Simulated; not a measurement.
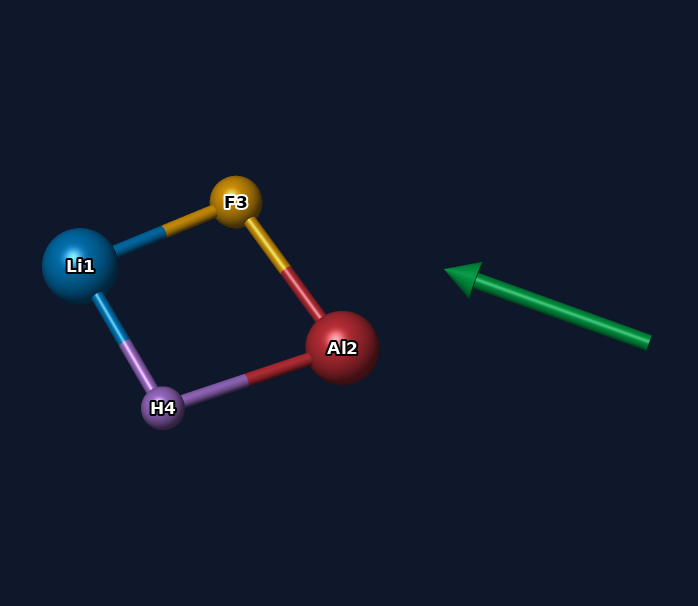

The arrow beside the molecule shows the direction of the dipole moment, from the negative to the positive end (its length means nothing). Computed geometry: PBE-D4/def2-SVP optimisation. No frequency run is at hand to confirm it as a minimum. Level of theory: RKS PBE-D4/def2-SVP.

> Estimate the dipole moment.

5.12 D; it points from the side of Al2 to the side of Li1 (the outermost atoms at the two ends).

The run behind this (4 atoms in its input) took 38 s (wall time) on 2 threads of Arm Neoverse V1. The host was shared, and the program was a development build.
